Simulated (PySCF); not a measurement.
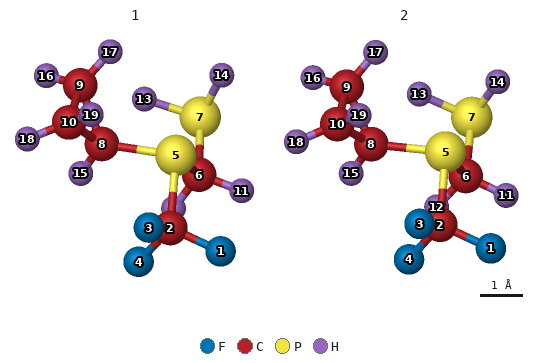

Two geometries of C$_{5}$H$_{9}$F$_{3}$P$_{2}$, drawn at one scale. One is the start of a relaxation, the other its converged end. Style: ball-and-stick. Shown from a free direction.

Computed with PBE0-D3(BJ)/def2-SVP geometry optimisation, gas phase (PySCF). 

Which of the two is the end point?

Answer. Structure 1 is the relaxed one. The start comes from GFN2-xTB. Its atoms were then displaced at random by about 0.01 Å. The energy falls by 0.123 eV in 8 geometry steps. H13 moves most after the best rigid fit: 0.23 Å. By element the largest moves are H 0.23 Å, F 0.10 Å, P 0.09 Å, C 0.08 Å. Near-neighbour distances that change, for instance: P7–H14 1.391 → 1.431 Å, C9–H16 1.066 → 1.093 Å, C2–F3 1.355 → 1.335 Å, C6–H11 1.084 → 1.102 Å. Bond angles that change, for instance: C6–P7–H13 94.2° → 97.3°, C2–P5–C6 94.0° → 97.0°, P5–C6–P7 112.4° → 115.4°. Cost: 2.2 min on 1 thread of Intel(R) Xeon(R) 6975P-C, on a shared host.
